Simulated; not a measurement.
**Run report: SnH4, molecular dynamics (part 1 of 2)**

System: SnH4.
Method: RKS r2SCAN/def2-SVP.

It belongs to a series of runs on one base structure; here: dynamics from the start.

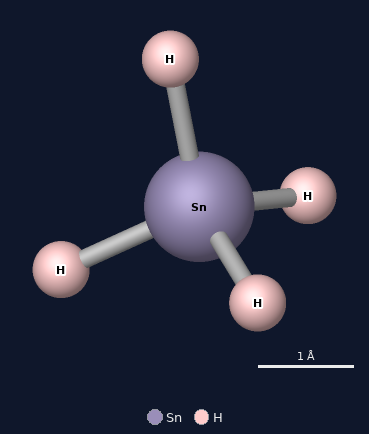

Figure 1. The input geometry (ball-and-stick view, seen at an oblique angle). Sticks mark near contacts. Bond lengths as drawn: H–Sn 1.71 Å.

Input
```yaml
crystal:
  periodic: [false, false, false]
  atoms:
    - { symbol: Sn, position_ang: [0.000502, 0.0, 0.00042] }
    - { symbol: H, position_ang: [6.5e-05, 0.0, 1.708979] }
    - { symbol: H, position_ang: [1.611371, 0.0, -0.569027] }
    - { symbol: H, position_ang: [-0.805069, 1.394983, -0.569286] }
    - { symbol: H, position_ang: [-0.805069, -1.394983, -0.569286] }
basis:
  gaussian: { orbitals: def2-SVP }
hamiltonian:
  xc: r2scan
md:
  timestep: 0.5
  n_steps: 100
  ensemble: nvt_nose_hoover
  temperature: 1500.0
  initial_velocities: maxwell_boltzmann
  seed: 568741
  temperature_schedule:
    - { n_steps: 25, end_temperature: 1500.0 }
    - { n_steps: 75, end_temperature: 375.0 }
```

Launch command:
```bash
dft run input.yaml --threads 1 --pin off --max-ram 2048MiB --backend cpu --events-out ev --progress --plain --runs-dir out
```

The program's output
```
Engine: dft, x86_64-unknown-linux-gnu
Functional definition: r2SCAN
  parameter k0 = 0.174
  parameter k1 = 0.065
  parameter a1 = 4.9479
  exchange = r2scan_x(k0 = k0, k1 = k1, a1 = a1)
  correlation = r2scan_c
523 factors; their error is unknown
mean field evaluation 1: about -5897.1970 eV, gradient 9.5e0 eV
mean field evaluation 2: about -5897.4434 eV, gradient 5.1e0 eV
mean field evaluation 4: about -5897.5112 eV, gradient 5.0e-2 eV
mean field evaluation 8: about -5897.5065 eV, gradient 6.3e-4 eV
mean field -5897.50649911 eV, -216.7293663687 hartree, gradient 2.4e-5 eV, S^2 0.000000; 0 other end points of the search recorded, 0 dependent functions left out
the calculation of the forces begins
reference -5897.50650959 eV, -216.7293667539 hartree; 13, 13 occupied and 33, 33 virtual orbitals, 523 factors
md step     0: t =     0.00 fs  T =  1500.0 K (target 1500.0 K)  F+E_penalty+E_count = -5897.50649911 eV  E_kin = 0.581670 eV  conserved = -5896.92482911 eV  (21 SCF iters)
these checks for a lower state are left out or cut short: starts, cluster_reference, orbital_swaps, neighbouring_geometries, increment
523 factors; their error is unknown
mean field evaluation 16: about -5897.4995 eV, gradient 2.4e-5 eV
mean field -5897.49945274 eV, -216.7291074194 hartree, gradient 1.5e-5 eV, S^2 0.000000; 0 other end points of the search recorded, 0 dependent functions left out
the calculation of the forces begins
reference -5897.49946322 eV, -216.7291078046 hartree; 13, 13 occupied and 33, 33 virtual orbitals, 523 factors
md step     1: t =     0.50 fs  T =  1482.0 K (target 1500.0 K)  F+E_penalty+E_count = -5897.49945274 eV  E_kin = 0.574705 eV  conserved = -5896.92474792 eV  (22 SCF iters)
[... from here on the SCF iterations and repeated set-up lines of each step are left out, up to the last step ...]
md step     2: t =     1.00 fs  T =  1430.4 K (target 1500.0 K)  F+E_penalty+E_count = -5897.47927266 eV  E_kin = 0.554692 eV  conserved = -5896.92458084 eV  (23 SCF iters)
md step     3: t =     1.50 fs  T =  1351.6 K (target 1500.0 K)  F+E_penalty+E_count = -5897.44845411 eV  E_kin = 0.524105 eV  conserved = -5896.92435143 eV  (23 SCF iters)
md step     4: t =     2.00 fs  T =  1254.3 K (target 1500.0 K)  F+E_penalty+E_count = -5897.41047942 eV  E_kin = 0.486394 eV  conserved = -5896.92409190 eV  (23 SCF iters)
md step     5: t =     2.50 fs  T =  1148.8 K (target 1500.0 K)  F+E_penalty+E_count = -5897.36931603 eV  E_kin = 0.445490 eV  conserved = -5896.92383974 eV  (23 SCF iters)
md step     6: t =     3.00 fs  T =  1045.0 K (target 1500.0 K)  F+E_penalty+E_count = -5897.32883694 eV  E_kin = 0.405232 eV  conserved = -5896.92363128 eV  (24 SCF iters)
md step     7: t =     3.50 fs  T =   951.1 K (target 1500.0 K)  F+E_penalty+E_count = -5897.29225896 eV  E_kin = 0.368807 eV  conserved = -5896.92349471 eV  (24 SCF iters)
md step     8: t =     4.00 fs  T =   872.5 K (target 1500.0 K)  F+E_penalty+E_count = -5897.26170961 eV  E_kin = 0.338331 eV  conserved = -5896.92344273 eV  (24 SCF iters)
md step     9: t =     4.50 fs  T =   811.4 K (target 1500.0 K)  F+E_penalty+E_count = -5897.23802041 eV  E_kin = 0.314640 eV  conserved = -5896.92347135 eV  (24 SCF iters)
md step    10: t =     5.00 fs  T =   766.8 K (target 1500.0 K)  F+E_penalty+E_count = -5897.22077889 eV  E_kin = 0.297341 eV  conserved = -5896.92356175 eV  (25 SCF iters)
md step    11: t =     5.50 fs  T =   735.2 K (target 1500.0 K)  F+E_penalty+E_count = -5897.20860426 eV  E_kin = 0.285078 eV  conserved = -5896.92368726 eV  (25 SCF iters)
md step    12: t =     6.00 fs  T =   711.6 K (target 1500.0 K)  F+E_penalty+E_count = -5897.19954829 eV  E_kin = 0.275932 eV  conserved = -5896.92382083 eV  (25 SCF iters)
md step    13: t =     6.50 fs  T =   690.7 K (target 1500.0 K)  F+E_penalty+E_count = -5897.19150835 eV  E_kin = 0.267821 eV  conserved = -5896.92394113 eV  (24 SCF iters)
md step    14: t =     7.00 fs  T =   667.5 K (target 1500.0 K)  F+E_penalty+E_count = -5897.18256145 eV  E_kin = 0.258835 eV  conserved = -5896.92403509 eV  (25 SCF iters)
md step    15: t =     7.50 fs  T =   638.1 K (target 1500.0 K)  F+E_penalty+E_count = -5897.17117870 eV  E_kin = 0.247450 eV  conserved = -5896.92409782 eV  (25 SCF iters)
md step    16: t =     8.00 fs  T =   599.9 K (target 1500.0 K)  F+E_penalty+E_count = -5897.15632426 eV  E_kin = 0.232628 eV  conserved = -5896.92412862 eV  (25 SCF iters)
md step    17: t =     8.50 fs  T =   551.5 K (target 1500.0 K)  F+E_penalty+E_count = -5897.13747922 eV  E_kin = 0.213848 eV  conserved = -5896.92412911 eV  (24 SCF iters)
md step    18: t =     9.00 fs  T =   492.8 K (target 1500.0 K)  F+E_penalty+E_count = -5897.11463023 eV  E_kin = 0.191094 eV  conserved = -5896.92410032 eV  (24 SCF iters)
md step    19: t =     9.50 fs  T =   425.1 K (target 1500.0 K)  F+E_penalty+E_count = -5897.08825944 eV  E_kin = 0.164846 eV  conserved = -5896.92404188 eV  (25 SCF iters)
md step    20: t =    10.00 fs  T =   350.9 K (target 1500.0 K)  F+E_penalty+E_count = -5897.05934873 eV  E_kin = 0.136084 eV  conserved = -5896.92395275 eV  (25 SCF iters)
md step    21: t =    10.50 fs  T =   274.1 K (target 1500.0 K)  F+E_penalty+E_count = -5897.02938678 eV  E_kin = 0.106294 eV  conserved = -5896.92383345 eV  (25 SCF iters)
md step    22: t =    11.00 fs  T =   199.7 K (target 1500.0 K)  F+E_penalty+E_count = -5897.00034691 eV  E_kin = 0.077442 eV  conserved = -5896.92368886 eV  (25 SCF iters)
md step    23: t =    11.50 fs  T =   133.8 K (target 1500.0 K)  F+E_penalty+E_count = -5896.97459535 eV  E_kin = 0.051883 eV  conserved = -5896.92353042 eV  (25 SCF iters)
md step    24: t =    12.00 fs  T =    82.9 K (target 1500.0 K)  F+E_penalty+E_count = -5896.95469822 eV  E_kin = 0.032163 eV  conserved = -5896.92337693 eV  (25 SCF iters)
md step    25: t =    12.50 fs  T =    53.4 K (target 1500.0 K)  F+E_penalty+E_count = -5896.94311933 eV  E_kin = 0.020725 eV  conserved = -5896.92325255 eV  (25 SCF iters)
md step    26: t =    13.00 fs  T =    50.4 K (target 1492.5 K)  F+E_penalty+E_count = -5896.94183973 eV  E_kin = 0.019528 eV  conserved = -5896.92318236 eV  (25 SCF iters)
md step    27: t =    13.50 fs  T =    76.5 K (target 1477.5 K)  F+E_penalty+E_count = -5896.95196916 eV  E_kin = 0.029672 eV  conserved = -5896.92318613 eV  (26 SCF iters)
md step    28: t =    14.00 fs  T =   131.8 K (target 1462.5 K)  F+E_penalty+E_count = -5896.97344516 eV  E_kin = 0.051092 eV  conserved = -5896.92327211 eV  (25 SCF iters)
md step    29: t =    14.50 fs  T =   212.6 K (target 1447.5 K)  F+E_penalty+E_count = -5897.00491117 eV  E_kin = 0.082451 eV  conserved = -5896.92343353 eV  (25 SCF iters)
md step    30: t =    15.00 fs  T =   312.6 K (target 1432.5 K)  F+E_penalty+E_count = -5897.04382589 eV  E_kin = 0.121237 eV  conserved = -5896.92364906 eV  (25 SCF iters)
md step    31: t =    15.50 fs  T =   423.2 K (target 1417.5 K)  F+E_penalty+E_count = -5897.08679708 eV  E_kin = 0.164097 eV  conserved = -5896.92388685 eV  (25 SCF iters)
md step    32: t =    16.00 fs  T =   534.6 K (target 1402.5 K)  F+E_penalty+E_count = -5897.13007677 eV  E_kin = 0.207324 eV  conserved = -5896.92411117 eV  (25 SCF iters)
md step    33: t =    16.50 fs  T =   638.0 K (target 1387.5 K)  F+E_penalty+E_count = -5897.17011984 eV  E_kin = 0.247406 eV  conserved = -5896.92428885 eV  (25 SCF iters)
md step    34: t =    17.00 fs  T =   726.0 K (target 1372.5 K)  F+E_penalty+E_count = -5897.20410379 eV  E_kin = 0.281544 eV  conserved = -5896.92439451 eV  (25 SCF iters)
md step    35: t =    17.50 fs  T =   794.4 K (target 1357.5 K)  F+E_penalty+E_count = -5897.23032580 eV  E_kin = 0.308043 eV  conserved = -5896.92441460 eV  (24 SCF iters)
md step    36: t =    18.00 fs  T =   842.0 K (target 1342.5 K)  F+E_penalty+E_count = -5897.24841701 eV  E_kin = 0.326526 eV  conserved = -5896.92434898 eV  (25 SCF iters)
md step    37: t =    18.50 fs  T =   871.5 K (target 1327.5 K)  F+E_penalty+E_count = -5897.25934429 eV  E_kin = 0.337939 eV  conserved = -5896.92421159 eV  (23 SCF iters)
md step    38: t =    19.00 fs  T =   888.0 K (target 1312.5 K)  F+E_penalty+E_count = -5897.26519271 eV  E_kin = 0.344333 eV  conserved = -5896.92402919 eV  (24 SCF iters)
md step    39: t =    19.50 fs  T =   898.6 K (target 1297.5 K)  F+E_penalty+E_count = -5897.26875233 eV  E_kin = 0.348460 eV  conserved = -5896.92383713 eV  (25 SCF iters)
md step    40: t =    20.00 fs  T =   910.9 K (target 1282.5 K)  F+E_penalty+E_count = -5897.27297228 eV  E_kin = 0.353229 eV  conserved = -5896.92367315 eV  (24 SCF iters)
md step    41: t =    20.50 fs  T =   931.3 K (target 1267.5 K)  F+E_penalty+E_count = -5897.28038330 eV  E_kin = 0.361142 eV  conserved = -5896.92356901 eV  (25 SCF iters)
md step    42: t =    21.00 fs  T =   964.0 K (target 1252.5 K)  F+E_penalty+E_count = -5897.29261333 eV  E_kin = 0.373814 eV  conserved = -5896.92354237 eV  (25 SCF iters)
md step    43: t =    21.50 fs  T =  1010.1 K (target 1237.5 K)  F+E_penalty+E_count = -5897.31011081 eV  E_kin = 0.391696 eV  conserved = -5896.92359381 eV  (24 SCF iters)
md step    44: t =    22.00 fs  T =  1067.8 K (target 1222.5 K)  F+E_penalty+E_count = -5897.33212995 eV  E_kin = 0.414065 eV  conserved = -5896.92370764 eV  (23 SCF iters)
md step    45: t =    22.50 fs  T =  1132.7 K (target 1207.5 K)  F+E_penalty+E_count = -5897.35696015 eV  E_kin = 0.439239 eV  conserved = -5896.92385835 eV  (23 SCF iters)
md step    46: t =    23.00 fs  T =  1199.0 K (target 1192.5 K)  F+E_penalty+E_count = -5897.38230834 eV  E_kin = 0.464952 eV  conserved = -5896.92401835 eV  (24 SCF iters)
md step    47: t =    23.50 fs  T =  1260.4 K (target 1177.5 K)  F+E_penalty+E_count = -5897.40571622 eV  E_kin = 0.488768 eV  conserved = -5896.92416498 eV  (23 SCF iters)
md step    48: t =    24.00 fs  T =  1311.1 K (target 1162.5 K)  F+E_penalty+E_count = -5897.42491021 eV  E_kin = 0.508421 eV  conserved = -5896.92428373 eV  (23 SCF iters)
md step    49: t =    24.50 fs  T =  1346.3 K (target 1147.5 K)  F+E_penalty+E_count = -5897.43803205 eV  E_kin = 0.522053 eV  conserved = -5896.92436881 eV  (22 SCF iters)
md step    50: t =    25.00 fs  T =  1362.4 K (target 1132.5 K)  F+E_penalty+E_count = -5897.44374389 eV  E_kin = 0.528316 eV  conserved = -5896.92442029 eV  (22 SCF iters)
md step    51: t =    25.50 fs  T =  1357.4 K (target 1117.5 K)  F+E_penalty+E_count = -5897.44123938 eV  E_kin = 0.526391 eV  conserved = -5896.92444138 eV  (22 SCF iters)
md step    52: t =    26.00 fs  T =  1330.5 K (target 1102.5 K)  F+E_penalty+E_count = -5897.43020833 eV  E_kin = 0.515955 eV  conserved = -5896.92443462 eV  (22 SCF iters)
md step    53: t =    26.50 fs  T =  1282.1 K (target 1087.5 K)  F+E_penalty+E_count = -5897.41080699 eV  E_kin = 0.497155 eV  conserved = -5896.92439979 eV  (24 SCF iters)
md step    54: t =    27.00 fs  T =  1213.6 K (target 1072.5 K)  F+E_penalty+E_count = -5897.38366333 eV  E_kin = 0.470615 eV  conserved = -5896.92433420 eV  (24 SCF iters)
md step    55: t =    27.50 fs  T =  1128.1 K (target 1057.5 K)  F+E_penalty+E_count = -5897.34991586 eV  E_kin = 0.437470 eV  conserved = -5896.92423379 eV  (24 SCF iters)
md step    56: t =    28.00 fs  T =  1030.0 K (target 1042.5 K)  F+E_penalty+E_count = -5897.31126081 eV  E_kin = 0.399413 eV  conserved = -5896.92409767 eV  (24 SCF iters)
md step    57: t =    28.50 fs  T =   925.0 K (target 1027.5 K)  F+E_penalty+E_count = -5897.26995526 eV  E_kin = 0.358694 eV  conserved = -5896.92393025 eV  (22 SCF iters)
md step    58: t =    29.00 fs  T =   820.1 K (target 1012.5 K)  F+E_penalty+E_count = -5897.22872849 eV  E_kin = 0.318029 eV  conserved = -5896.92374518 eV  (25 SCF iters)
md step    59: t =    29.50 fs  T =   723.0 K (target 997.5 K)  F+E_penalty+E_count = -5897.19055636 eV  E_kin = 0.280372 eV  conserved = -5896.92356557 eV  (24 SCF iters)
md step    60: t =    30.00 fs  T =   641.0 K (target 982.5 K)  F+E_penalty+E_count = -5897.15829324 eV  E_kin = 0.248554 eV  conserved = -5896.92342158 eV  (25 SCF iters)
md step    61: t =    30.50 fs  T =   579.8 K (target 967.5 K)  F+E_penalty+E_count = -5897.13420487 eV  E_kin = 0.224817 eV  conserved = -5896.92334375 eV  (25 SCF iters)
md step    62: t =    31.00 fs  T =   542.5 K (target 952.5 K)  F+E_penalty+E_count = -5897.11950352 eV  E_kin = 0.210362 eV  conserved = -5896.92335368 eV  (25 SCF iters)
md step    63: t =    31.50 fs  T =   528.7 K (target 937.5 K)  F+E_penalty+E_count = -5897.11401931 eV  E_kin = 0.205023 eV  conserved = -5896.92345731 eV  (25 SCF iters)
md step    64: t =    32.00 fs  T =   534.3 K (target 922.5 K)  F+E_penalty+E_count = -5897.11611853 eV  E_kin = 0.207191 eV  conserved = -5896.92364039 eV  (24 SCF iters)
md step    65: t =    32.50 fs  T =   551.9 K (target 907.5 K)  F+E_penalty+E_count = -5897.12292533 eV  E_kin = 0.214029 eV  conserved = -5896.92387219 eV  (25 SCF iters)
md step    66: t =    33.00 fs  T =   572.4 K (target 892.5 K)  F+E_penalty+E_count = -5897.13080753 eV  E_kin = 0.221949 eV  conserved = -5896.92411111 eV  (24 SCF iters)
md step    67: t =    33.50 fs  T =   586.0 K (target 877.5 K)  F+E_penalty+E_count = -5897.13602515 eV  E_kin = 0.227253 eV  conserved = -5896.92431405 eV  (25 SCF iters)
md step    68: t =    34.00 fs  T =   584.9 K (target 862.5 K)  F+E_penalty+E_count = -5897.13540193 eV  E_kin = 0.226795 eV  conserved = -5896.92444481 eV  (25 SCF iters)
md step    69: t =    34.50 fs  T =   563.6 K (target 847.5 K)  F+E_penalty+E_count = -5897.12689472 eV  E_kin = 0.218548 eV  conserved = -5896.92447963 eV  (25 SCF iters)
md step    70: t =    35.00 fs  T =   520.9 K (target 832.5 K)  F+E_penalty+E_count = -5897.10997293 eV  E_kin = 0.201979 eV  conserved = -5896.92440931 eV  (25 SCF iters)
md step    71: t =    35.50 fs  T =   459.5 K (target 817.5 K)  F+E_penalty+E_count = -5897.08576315 eV  E_kin = 0.178197 eV  conserved = -5896.92424075 eV  (25 SCF iters)
md step    72: t =    36.00 fs  T =   386.4 K (target 802.5 K)  F+E_penalty+E_count = -5897.05693898 eV  E_kin = 0.149845 eV  conserved = -5896.92399636 eV  (25 SCF iters)
md step    73: t =    36.50 fs  T =   311.4 K (target 787.5 K)  F+E_penalty+E_count = -5897.02736414 eV  E_kin = 0.120745 eV  conserved = -5896.92371216 eV  (25 SCF iters)
md step    74: t =    37.00 fs  T =   245.9 K (target 772.5 K)  F+E_penalty+E_count = -5897.00152244 eV  E_kin = 0.095339 eV  conserved = -5896.92343334 eV  (25 SCF iters)
md step    75: t =    37.50 fs  T =   201.1 K (target 757.5 K)  F+E_penalty+E_count = -5896.98380502 eV  E_kin = 0.077976 eV  conserved = -5896.92320719 eV  (23 SCF iters)
md step    76: t =    38.00 fs  T =   186.2 K (target 742.5 K)  F+E_penalty+E_count = -5896.97776902 eV  E_kin = 0.072188 eV  conserved = -5896.92307394 eV  (24 SCF iters)
md step    77: t =    38.50 fs  T =   206.5 K (target 727.5 K)  F+E_penalty+E_count = -5896.98551411 eV  E_kin = 0.080069 eV  conserved = -5896.92305664 eV  (25 SCF iters)
md step    78: t =    39.00 fs  T =   262.8 K (target 712.5 K)  F+E_penalty+E_count = -5897.00732140 eV  E_kin = 0.101923 eV  conserved = -5896.92315584 eV  (24 SCF iters)
md step    79: t =    39.50 fs  T =   351.3 K (target 697.5 K)  F+E_penalty+E_count = -5897.04163934 eV  E_kin = 0.136242 eV  conserved = -5896.92335002 eV  (24 SCF iters)
md step    80: t =    40.00 fs  T =   464.2 K (target 682.5 K)  F+E_penalty+E_count = -5897.08540858 eV  E_kin = 0.180022 eV  conserved = -5896.92360261 eV  (25 SCF iters)
md step    81: t =    40.50 fs  T =   591.3 K (target 667.5 K)  F+E_penalty+E_count = -5897.13462305 eV  E_kin = 0.229311 eV  conserved = -5896.92387199 eV  (24 SCF iters)
md step    82: t =    41.00 fs  T =   721.7 K (target 652.5 K)  F+E_penalty+E_count = -5897.18497318 eV  E_kin = 0.279842 eV  conserved = -5896.92412176 eV  (24 SCF iters)
md step    83: t =    41.50 fs  T =   844.8 K (target 637.5 K)  F+E_penalty+E_count = -5897.23242134 eV  E_kin = 0.327599 eV  conserved = -5896.92432627 eV  (24 SCF iters)
md step    84: t =    42.00 fs  T =   952.2 K (target 622.5 K)  F+E_penalty+E_count = -5897.27361729 eV  E_kin = 0.369232 eV  conserved = -5896.92447230 eV  (24 SCF iters)
md step    85: t =    42.50 fs  T =  1037.4 K (target 607.5 K)  F+E_penalty+E_count = -5897.30612697 eV  E_kin = 0.402294 eV  conserved = -5896.92455652 eV  (25 SCF iters)
md step    86: t =    43.00 fs  T =  1096.8 K (target 592.5 K)  F+E_penalty+E_count = -5897.32850568 eV  E_kin = 0.425317 eV  conserved = -5896.92458179 eV  (23 SCF iters)
md step    87: t =    43.50 fs  T =  1129.0 K (target 577.5 K)  F+E_penalty+E_count = -5897.34027250 eV  E_kin = 0.437793 eV  conserved = -5896.92455298 eV  (24 SCF iters)
```

Cost: the r2SCAN/def2-SVP dynamics run behind this (5 atoms in its input) took 1.7 min (wall time) on one thread of AMD EPYC 7R43 (Zen 3), with a peak memory of 0.12 GiB. The host was shared, and the program was a development build.
